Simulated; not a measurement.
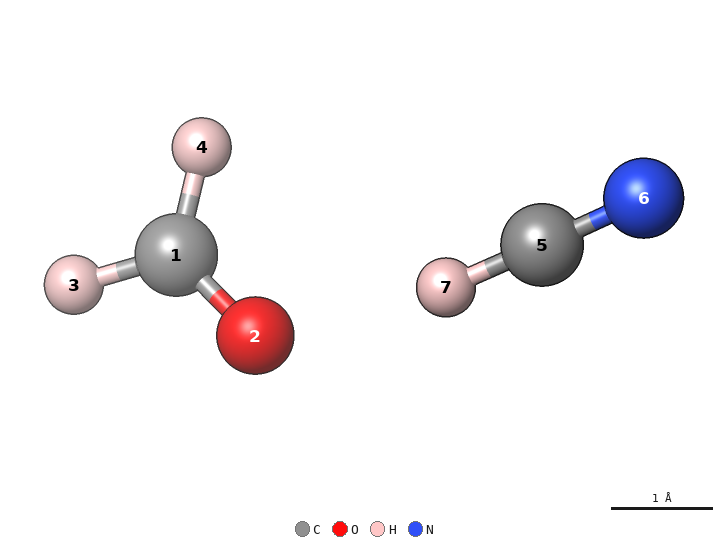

Orthographic view. Atoms fade into the background with distance from the viewer. Computed geometry: PBE0-D4/def2-TZVP optimisation.

List all interatomic distances (Å) as a matrix.

```
atom    C1    O2    H3    H4    C5    N6    H7
  C1  0.00                                    
  O2  1.20  0.00                              
  H3  1.11  2.01  0.00                        
  H4  1.11  2.02  1.88  0.00                  
  C5  3.86  3.11  4.93  3.78  0.00            
  N6  4.93  4.25  6.03  4.72  1.15  0.00      
  H7  2.88  2.04  3.93  3.01  1.08  2.23  0.00
```

Time and hardware: the PBE0-D4/def2-TZVP relaxation behind this (7 atoms in its input) took 3.8 min of wall time on 2 threads (processor not recorded). The program was a development build.
